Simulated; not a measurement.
# Y2N3: single-point calculation

- system: Y2N3 (10 atoms in the cell)
- method: DFT PBE, scalar-relativistic, plane waves, PAW, no spin polarisation

The structure was made by swapping elements on the sites of another compound; it need not be a known phase. It belongs to a series of runs on one base structure; here: Th3Ga2 type (P4/mbm, No. 127). Figures and captions count atoms from 1; the log counts them from 0 in places.

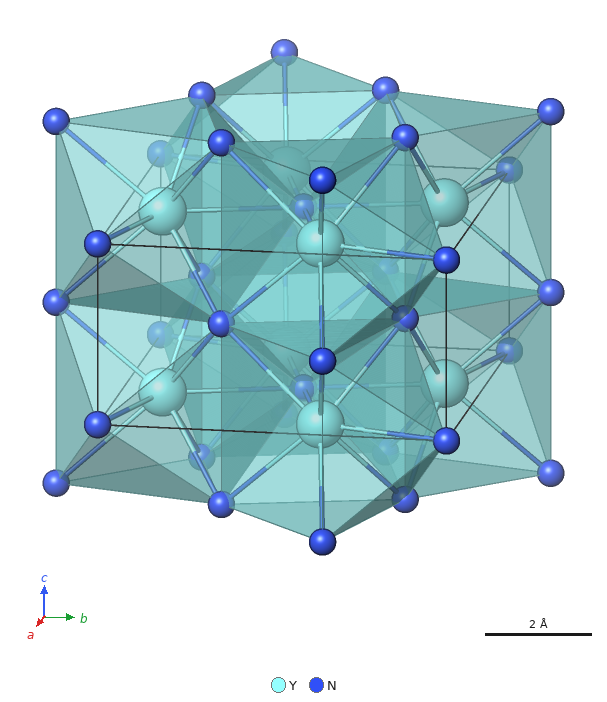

Fig. 1: The structure as given in the input (polyhedral view of the cell of the calculation, seen slightly off an axis; polyhedra are completed across the faces of the cell).

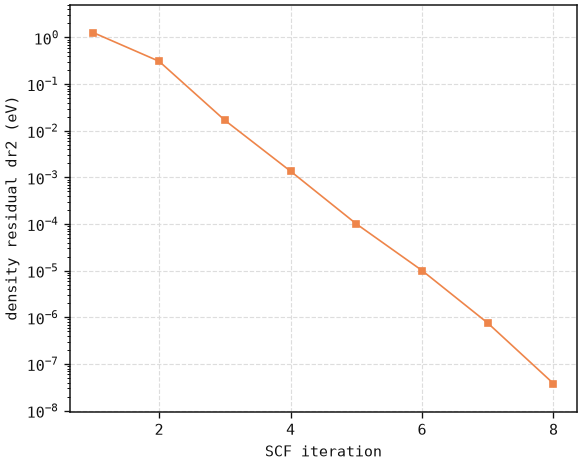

Fig. 2: Convergence of the self-consistent field: density residual dr2 against the SCF iteration. The residual falls at every step.

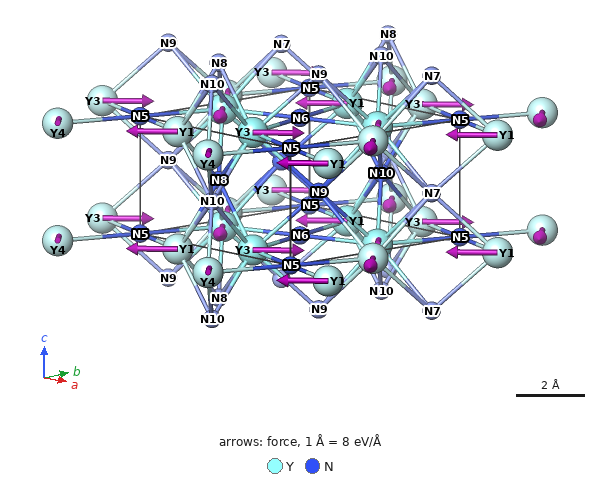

Fig. 3: Forces on the atoms as pink arrows (ball-and-stick view of the cell of the calculation, seen at an oblique angle; neighbours outside the cell are drawn fainter; atoms are numbered from 1 in the order of the input); the smallest are left out. The largest act on all 4 Y atoms (12.40 eV/Å). The geometry is not a stationary point of this energy.

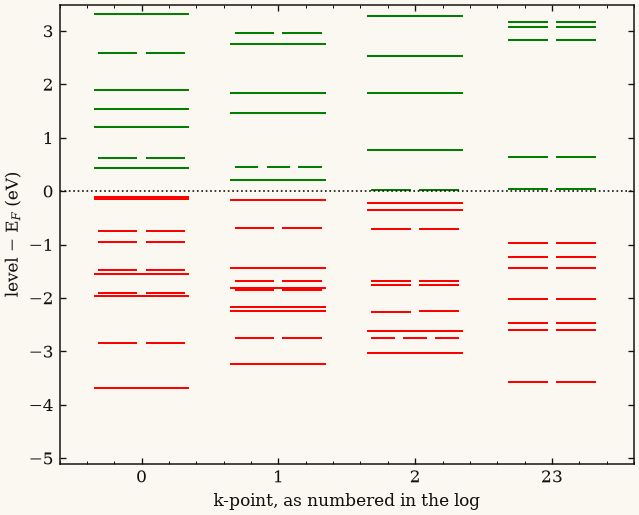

Fig. 4: Kohn–Sham levels near the Fermi level (dotted) at the few k-points that the log prints; levels within 0.02 eV of each other stand side by side. The system is metallic on the full mesh.

These pictures come from the run below.

Input file
```yaml
crystal:
  lattice:
    - [6.7124820331, 0.0, 0.0]
    - [0.0, 6.7124820331, 0.0]
    - [0.0, 0.0, 3.5441905135]
  atoms:
    - { symbol: "Y", position: [0.3827, 0.8827, 0.0] }
    - { symbol: "Y", position: [0.1173, 0.3827, 0.0] }
    - { symbol: "Y", position: [0.6173, 0.1173, 0.0] }
    - { symbol: "Y", position: [0.8827, 0.6173, 0.0] }
    - { symbol: "N", position: [0.0, 0.0, 0.0] }
    - { symbol: "N", position: [0.5, 0.5, 0.0] }
    - { symbol: "N", position: [0.1768, 0.6768, 0.5] }
    - { symbol: "N", position: [0.3232, 0.1768, 0.5] }
    - { symbol: "N", position: [0.8232, 0.3232, 0.5] }
    - { symbol: "N", position: [0.6768, 0.8232, 0.5] }
basis:
  ecutwfc: 420
kpoints:
  mp_grid: { grid: [4, 4, 6] }
hamiltonian:
  xc: pbe
scf:
  occupations: { method: gaussian, width: 0.1 }
  lower_state_search: "off"
output:
  forces: true
  stress: true
  eigenvalues: true
```

Launch command:
```bash
dft run input.yaml --threads 1 --pin off --max-ram 2560MiB --backend cpu --events-out ev --progress --plain --runs-dir out
```

The program's output
```
Engine: dft, x86_64-unknown-linux-gnu
Pseudopotentials: kind: paw
Pseudopotential: Y, paw, valence charge 11, recommended cutoff 420 eV (normal), Y.paw
Pseudopotential: N, paw, valence charge 5, recommended cutoff 420 eV (normal), N.paw
Functional definition: PBE
  parameter kappa = 0.804
  parameter beta = 0.06672455060314922
  exchange = pbe_x(kappa = kappa, mu = beta*pi^2/3)
  correlation = pbe_c(beta = beta)
Crystal: 10 atoms, lattice volume = 159.692 Å³
Basis set: ecut = 420 eV, 3123 PW (Γ), exchange–correlation on 90×90×48 points (8 copies of the dense FFT grid, shifted against one another)
Bands: 47, of which v1, the nominal top of the filled ones, is band 37 counted from 1 (36 counted from 0)
Symmetry: 16 space group operations
Space group: P4/mbm (ITA 127), of the structure as read, at distance tolerance 5.4e-5 Å
k-points: 24 of 96
Non-local potential: Y, projectors of the file, l = 0: 3, l = 1: 2, l = 2: 2, l = 3: 1
Non-local potential: N, projectors of the file, l = 0: 2, l = 1: 2, l = 2: 1
PAW form: soft (Blöchl's): semilocal exchange-correlation on the pseudo side does not see the compensation charge
PAW one-centre angular grid: Y, 590 points (default); XC on 64 Gauss nodes
PAW one-centre angular grid: N, 110 points (default); XC on 64 Gauss nodes
Initial density: superposition of atomic densities (neutral atoms: chi_scale 0, normalization atom), corrected by the library's trained network
Initial wavefunctions: pseudopotential atomic-orbital guess
Functional: x = pbe(κ = 0.804, μ = 0.2195149727645171), c = pbe(β = 0.06672455060314922)
SCF iter   1: F=—  HF=-17691.031543 eV  |F-HF|=—  |Δ(HF+E_count)|=         —  Δρ=2.42e-2  dr2=1.27e0  ethr=1.77e-3  ⟨swp⟩=5.2  Hψ=4370  notcnv=0
preconditioner: auto → Kerker (q_TF=auto, 2.400 Å⁻¹)  [metal: Δε(μ)=0.037 eV  Ē_g=6.629 eV  σ=0.100 eV  W_gap=0.21  n_scr=38 (ndim 8)  ℏωp=19.0 eV  f_vac=0.000  D(μ)=6.71/eV (n_scr^D=66)]
SCF iter   2: F=—  HF=-17690.841660 eV  |F-HF|=—  |Δ(HF+E_count)|=   1.90e-1  Δρ=1.14e-2  dr2=3.09e-1  ethr=1.72e-3  ⟨swp⟩=2.0  Hψ=1442  notcnv=0  defer=22
SCF iter   3: F=—  HF=-17690.772602 eV  |F-HF|=—  |Δ(HF+E_count)|=   6.91e-2  Δρ=2.28e-3  dr2=1.68e-2  ethr=4.18e-4  ⟨swp⟩=2.0  Hψ=1594  notcnv=0  defer=40
SCF iter   4: F=—  HF=-17690.769036 eV  |F-HF|=—  |Δ(HF+E_count)|=   3.57e-3  Δρ=8.01e-4  dr2=1.36e-3  ethr=2.27e-5  ⟨swp⟩=2.1  Hψ=1450  notcnv=0  defer=40
SCF iter   5: F=—  HF=-17690.769106 eV  |F-HF|=—  |Δ(HF+E_count)|=   7.05e-5  Δρ=1.83e-4  dr2=1.01e-4  ethr=1.84e-6  ⟨swp⟩=2.8  Hψ=1923  notcnv=0  defer=40
SCF iter   6: F=—  HF=-17690.769156 eV  |F-HF|=—  |Δ(HF+E_count)|=   4.96e-5  Δρ=7.00e-5  dr2=1.01e-5  ethr=1.36e-7  ⟨swp⟩=2.0  Hψ=1431  notcnv=0  defer=40
SCF iter   7: F=—  HF=-17690.769098 eV  |F-HF|=—  |Δ(HF+E_count)|=   5.80e-5  Δρ=1.92e-5  dr2=7.55e-7  ethr=1.37e-8  ⟨swp⟩=2.0  Hψ=1530  notcnv=0  defer=41
SCF iter   8: F=-17690.769098 eV  HF=-17690.769098 eV  |F-HF|=1.16e-9  |Δ(HF+E_count)|=   3.69e-7  Δρ=4.08e-6  dr2=3.80e-8  ethr=1.35e-10  ⟨swp⟩=10.9  Hψ=4624  notcnv=0
SCF 1 converged in 8 iterations: F = -17690.769098 eV  dr2 = 3.80e-8
  greatest PAW one-centre occupation: 0.993 electrons in one spin orbital (limit 2), on the Y atom at site 3 (counted from 0), in its partial waves of l = 0
SCF converged after 8 iterations
Free energy (F): -17690.769098 eV
Harris-Foulkes:  -17690.769098 eV  (|F-HF|=1.16e-9)
Internal energy: -17690.734231 eV  (E = F + TS)
E sigma→0 (E₀):  -17690.751665 eV
Entropy (-TS):   -0.034867 eV (-3.487 meV/atom)
Fermi energy:    8.562237 eV
--- Per-component energies (eV) ---
  E_band       = -435.600520
  E_kinetic    = 1957.151431
  E_local      = -3357.377297  (includes V_loc(G=0)·N_el)
  E_nonlocal   = 475.173561
  E_hartree    = 1024.253772
  E_xc         = -1043.876037
  E_vxc        = -1240.992872  (∫ρ·V_xc dr)
  E_paw        = -12057.051292  (= ΣΔE_a)
  E_vpaw       = -318.061835  (= ΣTr[D̂ρ^β])
  E_aug_tail   = 0.000526  (compensation charges beyond the density's cutoff)
  E_ewald      = -4689.008896
  E_smearing   = -0.034867  (= −TS)
  E_closure    = 0.000000  (closes the sum)
  Σ components = -17690.769098   (vs F -17690.769098, Δ=0.00e0)
--- Forces (eV/Å), atoms counted from 1 ---
  atom   1  Y     -8.76666618    -8.76666618     0.00000000
  atom   2  Y      8.76666618    -8.76666618     0.00000000
  atom   3  Y      8.76666618     8.76666618     0.00000000
  atom   4  Y     -8.76666618     8.76666618     0.00000000
  atom   5  N      0.00000000     0.00000000     0.00000000
  atom   6  N      0.00000000    -0.00000000     0.00000000
  atom   7  N     -0.60245104    -0.60245104     0.00000000
  atom   8  N      0.60245104    -0.60245104     0.00000000
  atom   9  N      0.60245104     0.60245104     0.00000000
  atom  10  N     -0.60245104     0.60245104     0.00000000
  max |Σ_I F_I| component: 3.66e-15 eV/Å
--- Stress (GPa, compression-positive) ---
       -5.170487       0.000000       0.000000
        0.000000      -5.170487       0.000000
        0.000000       0.000000     -27.064795
  P = ⅓ Tr σ = -12.4686 GPa (-124.686 kbar)
--- Band table (eV; the first three rows and the last of 24) ---
  k-point 0: bands = ["-34.4629", "-34.4446", "-33.1246", "-33.1246", "-16.4115", "-16.3404", "-13.9800", "-13.9800", "-13.8586", "-13.8208", "-13.1120", "-12.9610", "-12.9610", "-12.9609", "-11.7990", "-11.7990", "-4.5037", "-3.4643", "-3.3533", "-3.3533", "-3.3279", "-2.9208", "4.8749", "5.7228", "5.7228", "6.5924", "6.6538", "6.6538", "7.0104", "7.0837", "7.0837", "7.6009", "7.6031", "7.8109", "7.8109", "8.4075", "8.4550", "8.9986", "9.1848", "9.1848", "9.7570", "10.0973", "10.4553", "11.1476", "11.1476", "11.8756", "12.2959"]
  k-point 1: bands = ["-34.4563", "-34.4382", "-33.1190", "-33.1190", "-16.3975", "-16.3302", "-13.9738", "-13.9611", "-13.9611", "-13.9195", "-13.1016", "-13.0387", "-13.0387", "-12.9534", "-11.7869", "-11.7869", "-4.2975", "-3.4713", "-3.3813", "-3.3813", "-3.2834", "-2.9244", "5.3194", "5.8056", "5.8056", "6.3216", "6.3878", "6.7089", "6.7089", "6.7450", "6.8748", "6.8748", "7.1250", "7.8648", "7.8648", "8.3936", "8.7650", "9.0165", "9.0182", "9.0182", "10.0237", "10.3992", "11.3099", "11.5323", "11.5323", "12.1041", "12.1047"]
  k-point 2: bands = ["-34.4431", "-34.4254", "-33.1076", "-33.1076", "-16.3693", "-16.3097", "-14.1943", "-14.1108", "-13.9229", "-13.9229", "-13.1903", "-13.1903", "-13.0807", "-12.9385", "-11.7630", "-11.7630", "-3.8119", "-3.4928", "-3.4433", "-3.4433", "-3.1902", "-3.0111", "5.5250", "5.8021", "5.8115", "5.8115", "5.9400", "6.2925", "6.3087", "6.7952", "6.7952", "6.8870", "6.8870", "7.8568", "7.8568", "8.2162", "8.3463", "8.5768", "8.5768", "9.3285", "10.3990", "11.0971", "11.8346", "12.1641", "12.1641", "12.3963", "12.8986"]
  k-point 23: bands = ["-34.4277", "-34.4277", "-33.1020", "-33.1020", "-16.3255", "-16.3255", "-14.2516", "-14.2516", "-13.9137", "-13.9137", "-13.2650", "-13.2650", "-12.9881", "-12.9881", "-11.7552", "-11.7552", "-3.4947", "-3.4947", "-3.3836", "-3.3836", "-3.2341", "-3.2341", "4.9931", "4.9931", "5.9612", "5.9612", "6.1007", "6.1007", "6.5327", "6.5327", "7.1191", "7.1191", "7.3285", "7.3285", "7.5984", "7.5984", "8.5967", "8.5967", "9.1927", "9.1927", "11.3830", "11.3830", "11.6344", "11.6344", "11.7272", "11.7272", "13.8713"]
```

Summary

```tsv
quantity	value
outcome	converged
space group (tolerance 0.01 Å)	P4/mbm (127)
electrons treated	74
free energy	−17690.7691 eV
Fermi energy	8.562 eV
gap on the k-point mesh	none (metallic)
pressure	−12.47 GPa
largest force (length of the vector)	12.398 eV/Å
hardware	1 thread of Intel Xeon @ 2.50GHz (Skylake/Cascade Lake), 192 GiB of memory available, shared host
wall time	20 s
peak memory	0.5 GiB
```
